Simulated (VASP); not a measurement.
**MgSe: single-point calculation**

MgSe (Immm, 2 atoms in the cell), computed with DFT, plane waves, PAW, settings varied from a PBE run (VASP 6.6.1).

The structure was built on a prototype by a generator. The geometry comes from this level: r2SCAN (a point of a series of strains).

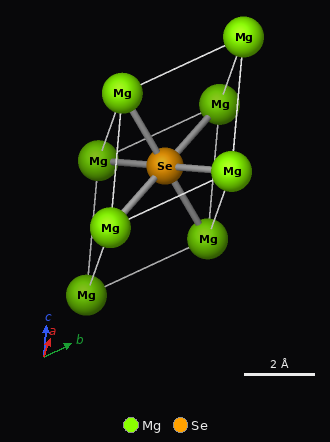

*The structure (ball-and-stick view of the reduced cell, seen at an oblique angle).*

Near neighbours in the crystal (not all of them lie inside the picture): Mg has 6 Se at 2.74 Å; Se has 6 Mg at 2.74 Å.

Results in brief

| quantity | value |
| --- | --- |
| outcome | converged |
| space group (tolerance 0.01 Å) | Immm (71) |
| electrons treated | 8 |
| free energy | −7.4857 eV |
| Fermi energy | 3.647 eV |
| band gap | 1.68 eV |
| pressure | 1.17 GPa |
| largest force (length of the vector) | under 0.001 eV/Å |
| hardware | 1 CPU thread, shared host |
| wall time | 89 s |
| peak memory | 0.23 GiB |

Settings chosen away from the usual ones: NBANDS changed; EDIFF = 0.0001; NELM = 58. These settings are looser than, or depart from, a standard set-up, so the numbers are not reference values for this system.

INCAR
```
ENCUT = 520.000000
SIGMA = 0.020000
GGA = PE
PREC = Accurate
IBRION = -1
ISIF = 2
ISMEAR = -1
NSW = 0
LASPH = .TRUE.
LCHARG = .FALSE.
LWAVE = .FALSE.
LREAL = .FALSE.
NBANDS = 28
EDIFF = 0.0001
NELM = 58
```

KPOINTS
```
KPOINTS created by Atomic Simulation Environment
0
Gamma
8 8 8
0 0 0
```

POSCAR
```
Mg Se
 1.0000000000000000
     0.0270890668000000    2.7362693762000001    2.7362693762000001
     2.7362693762000001    0.0270890668000000    2.7362693762000001
     2.7633584430000000    2.7633584430000000    0.0000000000000000
 Mg  Se
   1   1
Cartesian
  0.0000000000000000  0.0000000000000000  0.0000000000000000
  2.7633584430000000  2.7633584430000000  2.7362693762000001
```

Launched with:
```bash
mpirun -np 1 vasp_std
```

OSZICAR
```
N       E                     dE             d eps       ncg     rms          rms(c)
DAV:   1     0.240215360658E+02    0.24022E+02   -0.28345E+03  5440   0.227E+02
DAV:   2    -0.663144518790E+01   -0.30653E+02   -0.28981E+02  6712   0.582E+01
DAV:   3    -0.778633427813E+01   -0.11549E+01   -0.11479E+01  6628   0.103E+01
DAV:   4    -0.779050285470E+01   -0.41686E-02   -0.41682E-02  6196   0.623E-01
DAV:   5    -0.779051963812E+01   -0.16783E-04   -0.16783E-04  6308   0.412E-02    0.296E+00
DAV:   6    -0.752894705813E+01    0.26157E+00   -0.29158E-01  5836   0.994E-01    0.187E+00
DAV:   7    -0.748611428691E+01    0.42833E-01   -0.14153E-01  6200   0.772E-01    0.931E-01
DAV:   8    -0.748582803950E+01    0.28625E-03   -0.81119E-03  6020   0.235E-01    0.264E-01
DAV:   9    -0.748573580429E+01    0.92235E-04   -0.30671E-04  5988   0.423E-02
   1 F= -.74857358E+01 E0= -.74857358E+01  d E =-.117881E-11
```

Parts of OUTCAR
```
k-points           NKPTS =     95   k-points in BZ     NKDIM =     95   number of bands    NBANDS=     28

   NELECT =       8.0000    total number of electrons

   dimension x,y,z NGX =    30 NGY =   30 NGZ =   30
   dimension x,y,z NGXF=    60 NGYF=   60 NGZF=   60

  energy-cutoff  :      520.00
  volume of cell :       40.97
      direct lattice vectors                 reciprocal lattice vectors
     0.027089067  2.736269376  2.736269376    -0.184557668  0.184557668  0.182730547
     2.736269376  0.027089067  2.736269376     0.184557668 -0.184557668  0.182730547
     2.763358443  2.763358443  0.000000000     0.180939248  0.180939248 -0.182730547

 k-points in reciprocal lattice and weights: KPOINTS created by Atomic Simulation Env
   0.00000000  0.00000000  0.00000000       0.002
   0.12500000 -0.00000000  0.00000000       0.008
   0.25000000 -0.00000000  0.00000000       0.008
   0.37500000 -0.00000000  0.00000000       0.008
   0.50000000 -0.00000000  0.00000000       0.004
   0.12500000  0.12500000  0.00000000       0.004
   0.25000000  0.12500000  0.00000000       0.008
   0.37500000  0.12500000  0.00000000       0.008
   0.50000000  0.12500000  0.00000000       0.008
  -0.37500000  0.12500000  0.00000000       0.008
  -0.25000000  0.12500000  0.00000000       0.008
  -0.12500000  0.12500000  0.00000000       0.004
   0.25000000  0.25000000  0.00000000       0.004
   0.37500000  0.25000000  0.00000000       0.008
   0.50000000  0.25000000  0.00000000       0.008
  -0.37500000  0.25000000  0.00000000       0.008
  -0.25000000  0.25000000  0.00000000       0.004
   0.37500000  0.37500000  0.00000000       0.004
   0.50000000  0.37500000  0.00000000       0.008
  -0.37500000  0.37500000  0.00000000       0.004
   0.50000000  0.50000000  0.00000000       0.002
   0.00000000  0.00000000  0.12500000       0.008
   0.12500000  0.00000000  0.12500000       0.008
   0.25000000  0.00000000  0.12500000       0.016
   0.37500000  0.00000000  0.12500000       0.016
   0.50000000 -0.00000000  0.12500000       0.016
  -0.37500000  0.00000000  0.12500000       0.016
  -0.25000000  0.00000000  0.12500000       0.016
  -0.12500000  0.00000000  0.12500000       0.016
   0.25000000  0.25000000  0.12500000       0.008
   0.37500000  0.25000000  0.12500000       0.016
   0.50000000  0.25000000  0.12500000       0.016
  -0.37500000  0.25000000  0.12500000       0.016
  -0.25000000  0.25000000  0.12500000       0.016
  -0.12500000  0.25000000  0.12500000       0.008
   0.37500000  0.37500000  0.12500000       0.008
   0.50000000  0.37500000  0.12500000       0.016
  -0.37500000  0.37500000  0.12500000       0.016
  -0.25000000  0.37500000  0.12500000       0.008
   0.50000000  0.50000000  0.12500000       0.008
  -0.37500000  0.50000000  0.12500000       0.008
   0.00000000  0.00000000  0.25000000       0.008
   0.12500000  0.00000000  0.25000000       0.016
   0.25000000  0.00000000  0.25000000       0.008
   0.37500000 -0.00000000  0.25000000       0.016
   0.50000000  0.00000000  0.25000000       0.016
  -0.37500000  0.00000000  0.25000000       0.016
  -0.25000000  0.00000000  0.25000000       0.016
  -0.12500000  0.00000000  0.25000000       0.016
   0.12500000  0.12500000  0.25000000       0.004
   0.37500000  0.12500000  0.25000000       0.016
   0.50000000  0.12500000  0.25000000       0.016
  -0.37500000  0.12500000  0.25000000       0.008
   0.37500000  0.37500000  0.25000000       0.008
   0.50000000  0.37500000  0.25000000       0.016
  -0.37500000  0.37500000  0.25000000       0.016
  -0.25000000  0.37500000  0.25000000       0.016
  -0.12500000  0.37500000  0.25000000       0.008
   0.50000000  0.50000000  0.25000000       0.008
  -0.37500000  0.50000000  0.25000000       0.016
  -0.25000000  0.50000000  0.25000000       0.008
  -0.37500000 -0.37500000  0.25000000       0.004
   0.00000000  0.00000000  0.37500000       0.008
   0.12500000  0.00000000  0.37500000       0.016
   0.25000000  0.00000000  0.37500000       0.016
   0.37500000  0.00000000  0.37500000       0.008
   0.50000000 -0.00000000  0.37500000       0.016
  -0.37500000  0.00000000  0.37500000       0.016
  -0.25000000  0.00000000  0.37500000       0.016
  -0.12500000  0.00000000  0.37500000       0.016
   0.12500000  0.12500000  0.37500000       0.008
   0.25000000  0.12500000  0.37500000       0.008
   0.50000000  0.12500000  0.37500000       0.016
  -0.37500000  0.12500000  0.37500000       0.016
  -0.25000000  0.12500000  0.37500000       0.016
  -0.12500000  0.12500000  0.37500000       0.016
   0.50000000  0.50000000  0.37500000       0.008
  -0.37500000  0.50000000  0.37500000       0.016
  -0.25000000  0.50000000  0.37500000       0.016
  -0.12500000  0.50000000  0.37500000       0.008
  -0.37500000 -0.37500000  0.37500000       0.008
  -0.25000000 -0.37500000  0.37500000       0.008
   0.00000000  0.00000000  0.50000000       0.004
   0.12500000  0.00000000  0.50000000       0.016
   0.25000000  0.00000000  0.50000000       0.016
   0.37500000  0.00000000  0.50000000       0.016
   0.50000000  0.00000000  0.50000000       0.004
   0.12500000  0.12500000  0.50000000       0.008
   0.25000000  0.12500000  0.50000000       0.016
   0.37500000  0.12500000  0.50000000       0.008
  -0.37500000  0.12500000  0.50000000       0.008
  -0.25000000  0.12500000  0.50000000       0.016
  -0.12500000  0.12500000  0.50000000       0.008
   0.25000000  0.25000000  0.50000000       0.004
  -0.25000000  0.25000000  0.50000000       0.004

 E-fermi :   3.6473

 k-point     1 :       0.0000    0.0000    0.0000
  band No.  band energies     occupation
      1      -9.7513      2.00000
      2       3.0355      2.00000
      3       3.1265      2.00000
      4       3.2237      2.00000
      5       5.6407      0.00000
      6      10.3853      0.00000
      7      10.5508      0.00000
      8      10.7075      0.00000
      9      13.0791      0.00000
     10      13.0843      0.00000
     11      14.0520      0.00000
     12      14.2720      0.00000
     13      14.3203      0.00000
     14      14.3310      0.00000
     15      21.0839      0.00000
     16      29.3575      0.00000
     17      29.3821      0.00000
     18      29.4772      0.00000
     19      31.8026      0.00000
     20      32.2770      0.00000
     21      32.5396      0.00000
     22      33.2643      0.00000
     23      33.4891      0.00000
     24      33.9378      0.00000
     25      34.0061      0.00000
     26      34.0786      0.00000
     27      37.1345      0.00000
     28      37.1483      0.00000

 k-point     2 :       0.1250   -0.0000    0.0000
  band No.  band energies     occupation
      1      -9.6187      2.00000
      2       1.9721      2.00000
      3       2.9385      2.00000
      4       3.0540      2.00000
      5       6.5998      0.00000
      6      10.2934      0.00000
      7      10.6233      0.00000
      8      10.8121      0.00000
      9      12.0027      0.00000
     10      12.0880      0.00000
     11      13.8051      0.00000
     12      15.6243      0.00000
     13      16.0364      0.00000
     14      16.0527      0.00000
     15      21.8946      0.00000
     16      27.2919      0.00000
     17      27.3517      0.00000
     18      27.7211      0.00000
     19      31.7327      0.00000
     20      31.7403      0.00000
     21      32.4088      0.00000
     22      32.6689      0.00000
     23      33.5746      0.00000
     24      33.6604      0.00000
     25      36.2017      0.00000
     26      36.2362      0.00000
     27      37.8731      0.00000
     28      38.3140      0.00000

 k-point     3 :       0.2500   -0.0000    0.0000
  band No.  band energies     occupation
      1      -9.2636      2.00000
      2       0.1915      2.00000
      3       2.7290      2.00000
      4       2.8248      2.00000
      5       7.1650      0.00000
      6      10.0804      0.00000
      7      10.1781      0.00000
      8      10.8814      0.00000
      9      12.5557      0.00000
     10      12.7898      0.00000
     11      13.0363      0.00000
     12      18.6662      0.00000
     13      18.7459      0.00000
     14      18.7684      0.00000
     15      22.9107      0.00000
     16      23.6169      0.00000
     17      24.0028      0.00000
     18      25.5277      0.00000
     19      31.4582      0.00000
     20      31.5400      0.00000
     21      32.4748      0.00000
     22      32.7592      0.00000
     23      34.0831      0.00000
     24      34.5670      0.00000
     25      34.5814      0.00000
     26      34.8112      0.00000
     27      37.0454      0.00000
     28      39.1876      0.00000

 k-point     4 :       0.3750   -0.0000    0.0000
  band No.  band energies     occupation
      1      -8.8397      2.00000
      2      -1.1906      2.00000
      3       2.5470      2.00000
      4       2.6259      2.00000
      5       6.9860      0.00000
      6       9.3467      0.00000
      7       9.4555      0.00000
      8      11.6999      0.00000
      9      13.3968      0.00000
     10      14.4781      0.00000
     11      14.7724      0.00000
     12      20.0903      0.00000
     13      20.2108      0.00000
     14      20.6819      0.00000
     15      21.7571      0.00000
     16      21.8283      0.00000
     17      23.0330      0.00000
     18      27.5191      0.00000
     19      29.0919      0.00000
     20      29.1847      0.00000
     21      32.4164      0.00000
     22      33.2339      0.00000
     23      33.6806      0.00000
     24      33.9948      0.00000
     25      34.1391      0.00000
     26      34.4734      0.00000
     27      35.2247      0.00000
     28      36.7773      0.00000

 k-point     5 :       0.5000   -0.0000    0.0000
  band No.  band energies     occupation
      1      -8.6345      2.00000
      2      -1.7278      2.00000
      3       2.4780      2.00000
      4       2.5504      2.00000
      5       6.8729      0.00000
      6       9.0845      0.00000
      7       9.2002      0.00000
      8      11.6097      0.00000
      9      14.5334      0.00000
     10      16.8517      0.00000
     11      17.1791      0.00000
     12      17.2311      0.00000
     13      17.4949      0.00000
     14      19.0797      0.00000
     15      24.0712      0.00000
     16      24.1575      0.00000
     17      26.6810      0.00000
     18      26.8347      0.00000
     19      27.2027      0.00000
     20      27.5368      0.00000
     21      30.7437      0.00000
     22      31.2734      0.00000
     23      34.1600      0.00000
     24      34.3828      0.00000
     25      34.6362      0.00000
     26      34.7764      0.00000
     27      35.2010      0.00000
     28      35.5705      0.00000

 [... the levels of 89 k-points are left out ...]

 k-point    95 :      -0.2500    0.2500    0.5000
  band No.  band energies     occupation
      1      -8.3088      2.00000
      2      -0.1537      2.00000
      3      -0.1255      2.00000
      4       0.6101      2.00000
      5       7.6232      0.00000
      6      10.0673      0.00000
      7      10.6525      0.00000
      8      10.7037      0.00000
      9      15.9393      0.00000
     10      16.3350      0.00000
     11      17.7469      0.00000
     12      19.4731      0.00000
     13      20.9404      0.00000
     14      21.4541      0.00000
     15      22.1877      0.00000
     16      22.7087      0.00000
     17      25.0919      0.00000
     18      25.7955      0.00000
     19      25.7961      0.00000
     20      28.3553      0.00000
     21      30.6731      0.00000
     22      30.7153      0.00000
     23      30.8174      0.00000
     24      30.8759      0.00000
     25      31.1164      0.00000
     26      32.1845      0.00000
     27      32.6058      0.00000
     28      32.7434      0.00000

  Total        0.3026764      0.3026764      0.2953752     -0.2210502      0.0000000      0.0000000
  in kB       11.8365505     11.8365505     11.5510277     -8.6444534      0.0000000      0.0000000
  external PRESSURE =      11.7413762 kB  Pullay stress =       0.0000000 kB

 POSITION                                       TOTAL-FORCE (eV/Angst)
 -----------------------------------------------------------------------------------
      0.00000      0.00000      0.00000         0.000000     -0.000000      0.000000
      2.76336      2.76336      2.73627        -0.000000      0.000000     -0.000000
 -----------------------------------------------------------------------------------
    total drift:                               -0.000000     -0.000000      0.000000

  FREE ENERGIE OF THE ION-ELECTRON SYSTEM (eV)
  ---------------------------------------------------
  free  energy   TOTEN  =        -7.4857358043 eV

  energy  without entropy=       -7.4857358043  energy(sigma->0) =       -7.48573580
```

Hardware used: one MPI rank of Intel Xeon Platinum 8488C. The machine was shared with other jobs.
